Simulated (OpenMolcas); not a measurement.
## COS: single-point calculation (part 1 of 2)

System: COS, SMILES O=C=S.
Method: CASPT2/ANO-R1, sfX2C (OpenMolcas 26.06).

Some settings of this run were made unusual or wrong on purpose. The geometry comes from this level: GFN2-xTB.

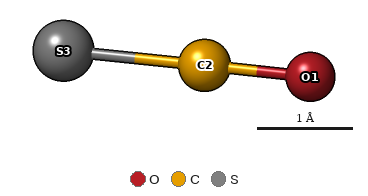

Figure 1. The structure as given in the input (ball-and-stick view, seen at a tilt; atoms are numbered from 1 in the order of the input).

### The input
```
* COS CASPT2
>>> EXPORT MOLCAS_PRINT=2

&GATEWAY
 COORD
 3
 bohr
 O      1.73418277     1.29007823     1.09520967
 C      0.17525320     0.12528884     0.11026552
 S     -1.90943597    -1.41536707    -1.20547519
 BASIS = ANO-R1
 GROUP = NoSym

&SEWARD

&RASSCF
 FILEORB = $CurrDir/step2.RasOrb
 SPIN = 1
 NACTEL = 4 0 0
 INACTIVE = 13
 RAS2 = 4
 ORBLISTING = Nothing
 ORBAPPEAR = Compact

&CASPT2
 SHIFT = -0.5
```

Run as:
```bash
export MOLCAS_MEM=1860
pymolcas step19.inp > step19.log
```

### Log
```
--- Start Module: gateway ---

                                              &GATEWAY

                       available to each process: 1.9 GB of memory, 1 thread

++    Symmetry information:
      ---------------------

                    Character Table for C1

                             E
                    a        1  x, y, xy, Rz, z, xz, Ry, yz, Rx, I
--

++    Basis set information:
      ----------------------

      Basis set label: O.ANO-R...3S2P1D.

      Electronic valence basis set:
      ------------------
      Associated Effective Charge   8.000000 au
      Associated Actual Charge      8.000000 au
      Nuclear Model: Finite nucleus - Gaussian distribution
        Gaussian exponent, Xi/bohr**(-2):  5.86314E+08

      Shell  nPrim  nBasis  Cartesian Spherical Contaminant
         s      13       3        X
         p       8       2        X
         d       4       1                 X

      Basis set label: C.ANO-R...3S2P1D.

      Electronic valence basis set:
      ------------------
      Associated Effective Charge   6.000000 au
      Associated Actual Charge      6.000000 au
      Nuclear Model: Finite nucleus - Gaussian distribution
        Gaussian exponent, Xi/bohr**(-2):  6.80775E+08

      Shell  nPrim  nBasis  Cartesian Spherical Contaminant
         s      12       3        X
         p       7       2        X
         d       3       1                 X

      Basis set label: S.ANO-R...4S3P1D.

      Electronic valence basis set:
      ------------------
      Associated Effective Charge  16.000000 au
      Associated Actual Charge     16.000000 au
      Nuclear Model: Finite nucleus - Gaussian distribution
        Gaussian exponent, Xi/bohr**(-2):  4.04080E+08

      Shell  nPrim  nBasis  Cartesian Spherical Contaminant
         s      17       4        X
         p      11       3        X
         d       7       1                 X
--

++    Molecular structure info:
      -------------------------

                    ************************************************
                    **** Cartesian Coordinates / bohr, angstrom ****
                    ************************************************

     Center  Label                x              y              z                     x              y              z
        1      O1               1.734183       1.290078       1.095210              0.917690       0.682680       0.579560
        2      C2               0.175253       0.125289       0.110266              0.092740       0.066300       0.058350
        3      S3              -1.909436      -1.415367      -1.205475             -1.010430      -0.748980      -0.637910

                    ***************************************
                    *    InterNuclear Distances / bohr    *
                    ***************************************

               1 O1            2 C2            3 S3
    1 O1       0.000000
    2 C2       2.181080        0.000000
    3 S3       5.088078        2.907013        0.000000

                    *******************************************
                    *    InterNuclear Distances / angstrom    *
                    *******************************************

               1 O1            2 C2            3 S3
    1 O1       0.000000
    2 C2       1.154178        0.000000
    3 S3       2.692495        1.538325        0.000000

                    **************************************
                    *    Valence Bond Angles / degree    *
                    **************************************
                          Atom centers                 Phi
                      1 O1       2 C2       3 S3       179.72
--

            Nuclear Potential Energy             80.18787967 au

--- Stop Module: gateway /rc=_RC_ALL_IS_WELL_ ---

--- Start Module: seward ---

                                              &SEWARD

                       available to each process: 1.9 GB of memory, 1 thread

               SEWARD will generate:
                  Multipole Moment integrals up to order  2
                  Kinetic Energy integrals
                  Nuclear Attraction integrals (finite nuclei - Gaussian type)
                  One-Electron Hamiltonian integrals
                  Velocity integrals
                  Relativistic X2C integrals
                  Orbital angular momentum around ( -0.5204  -0.3854  -0.3285 )
                  Velocity quadrupole around ( -0.5204  -0.3854  -0.3285 )
                  Atomic mean-field integrals
                  Two-Electron Repulsion integrals

                   Integrals are discarded if absolute value <: 1.00E-14
                   Integral cutoff threshold is set to       <: 1.00E-16

            Nuclear Potential Energy             80.18787967 au

      Basis set specifications :
      Symmetry species         a
      Basis functions           46

--- Stop Module: seward /rc=_RC_ALL_IS_WELL_ ---
--- Module seward spent 3 seconds ---

--- Start Module: rasscf ---

                                              &RASSCF

                       available to each process: 1.9 GB of memory, 1 thread

      Header of the ONEINT file:
      --------------------------

      OrdInt status: non-squared

      Cartesian coordinates in angstrom:
      -----------------------------------------------------
      No.  Label        X            Y            Z
      -----------------------------------------------------
       1   O1         0.91769000   0.68268000   0.57956000
       2   C2         0.09274000   0.06630000   0.05835000
       3   S3        -1.01043000  -0.74898000  -0.63791000
      -----------------------------------------------------
      Nuclear repulsion energy =   80.18787967

++    Wave function specifications:
      -----------------------------

      Number of closed shell electrons          26
      Number of electrons in active shells       4
      Max number of holes in RAS1 space          0
      Max nr of electrons in RAS3 space          0
      Number of inactive orbitals               13
      Number of active orbitals                  4
      Number of secondary orbitals              29
      Spin quantum number                      0.0
      State symmetry                             1
--

++    Orbital specifications:
      -----------------------

      Symmetry species                           1
                                                 a
      Frozen orbitals                            0
      Inactive orbitals                         13
      Active orbitals                            4
      RAS1 orbitals                              0
      RAS2 orbitals                              4
      RAS3 orbitals                              0
      Secondary orbitals                        29
      Deleted orbitals                           0
      Number of basis functions                 46
--

++    CI expansion specifications:
      ----------------------------

      Number of CSFs                            20
      Number of spin combinations               21
      Number of determinants                    36
      Number of root(s) required                 1
      Root chosen for geometry opt.              1
      CI root used                               1

      highest root included in the CI            1
      max. size of the explicit Hamiltonian     20
--

++    Optimization specifications:
      ----------------------------

      RASSCF algorithm: Conventional
      Maximum number of macro iterations       200
      Maximum number of SX iterations          100
      Threshold for RASSCF energy            1.000E-08
      Threshold for max MO rotation          1.000E-01
      Threshold for max BLB element          1.000E-04
      Level shift parameter                  5.000E-01
      Make Quasi-Newton update
--

      The MO-coefficients are taken from the file:
      step2.RasOrb
      Title: RASSCF average (pseudo-natural) orbitals

      Total molecular charge    0.00

      ************************************************************************************************************************
      *                                            Wave function control section                                             *
      ************************************************************************************************************************

                                         RASSCF iterations: Energy and convergence statistics
                                         ----------------------------------------------------

          iter iter root      energy       change     param      element    value   shift minimum  type update hh:mm:ss
 Nr of preliminary CI iterations:   1
        1   1    5    1  -511.54753210    0.00E+00   4.07E-05   10  38 1 -9.37E-06   0.00   0.00    SX    NO    0:00:00
        2   1    4    1  -511.54753210   -1.20E-09  -3.76E-05   11  20 1 -3.31E-06   0.00   0.00    SX    NO    0:00:00
        3   1    5    1  -511.54753210   -8.62E-10   3.48E-05   10  38 1 -3.54E-06   0.00   0.00    SX    NO    0:00:00
        4   1    4    1  -511.54753210   -7.43E-10  -3.21E-05   10  15 1 -2.76E-06   0.00   0.00    SX    NO    0:00:00
      Convergence after  4 iterations
        5   1    4    1  -511.54753210   -6.13E-10  -3.21E-05   10  15 1 -2.55E-06   0.00   0.00    SX    NO    0:00:00

      ************************************************************************************************************************
                                                      Wave function printout:
                       occupation of active orbitals, and spin coupling of open shells (u,d: Spin up or down)
      ************************************************************************************************************************

      Note: transformation to natural orbitals
      has been made, which may change the order of the CSFs.

      printout of CI-coefficients larger than  0.05 for root  1
      energy=    -511.547532
      conf/sym  1111     Coeff  Weight
             1  2200  -0.98003 0.96045
             6  2020   0.10221 0.01045
            10  udud  -0.08990 0.00808
            14  0202   0.10221 0.01045
            15  uudd  -0.09714 0.00944

      Natural orbitals and occupation numbers for root  1
      sym 1:   1.959797   1.959796   0.040204   0.040203

      ************************************************************************************************************************
      *                                                    Final results                                                     *
      ************************************************************************************************************************

++    Final optimization conditions:
      ------------------------------

      Average CI energy                            -511.54753210
      RASSCF energy for state  1                   -511.54753210
      Super-CI energy                                -0.00000000
      RASSCF energy change                           -0.00000000
      Max change in MO coefficients               3.398E-05
      Max non-diagonal density matrix element    -3.211E-05
      Maximum BLB matrix element                 -2.549E-06
      (orbital pair  10,  15 in symmetry   1)
      Norm of electronic gradient            7.522E-06
--

      Final state energy(ies):
      ------------------------

::    RASSCF root number  1 Total energy:   -511.54753210
      Von Neumann Entropy (Root   1) =  0.28402

      Mulliken population analysis for root number:  1
      -----------------------------------------------

++    Molecular charges:
      ------------------

      Mulliken charges per centre
      ---------------------------

                O1      C2      S3
      Total    8.1645  5.6709 16.1646

      N-E     -0.1645  0.3291 -0.1646

      Total electronic charge=   30.000000

      Total            charge=   -0.000000
--

      Expectation values of various properties for root number:  1
      -----------------------------------------------------------

++    Molecular properties:
      ---------------------

      Charge (e):
                      =   -0.0000
      Dipole Moment (debye):
      Origin of the operator (angstrom)=   -0.2754   -0.2040   -0.1738
                   X= -5.0816E-02               Y= -4.1417E-02               Z= -3.2388E-02           Total=  7.3120E-02
      Quadrupole Moment (debye*angstrom):
      Origin of the operator (angstrom)=   -0.2754   -0.2040   -0.1738
                  XX= -2.3599E+01              XY= -1.8872E-01              XZ= -1.5227E-01              YY= -2.3507E+01
                  YZ= -1.1981E-01              ZZ= -2.3456E+01
      In traceless form (debye*angstrom)
                  XX= -1.1742E-01              XY= -2.8309E-01              XZ= -2.2841E-01              YY=  2.0238E-02
                  YZ= -1.7971E-01              ZZ=  9.7182E-02
--

      LoProp population analysis for root number:  1
      -----------------------------------------------

++    LoProp analysis:
      ----------------

++    Static properties:
      ------------------

      LoProp Charges per center

                   O1       C2       S3
      Nuclear      8.0000   6.0000  16.0000
      Electronic  -8.1321  -5.7989 -16.0690

      Total       -0.1321   0.2011  -0.0690
--

      Natural Bond Order analysis for root number:  1
```

Run time: the OpenMolcas run behind this (3 atoms in its input) needed 6.6 s of wall time on one thread of AMD EPYC 7R43 (Zen 3). The host was shared, so the time is rough.
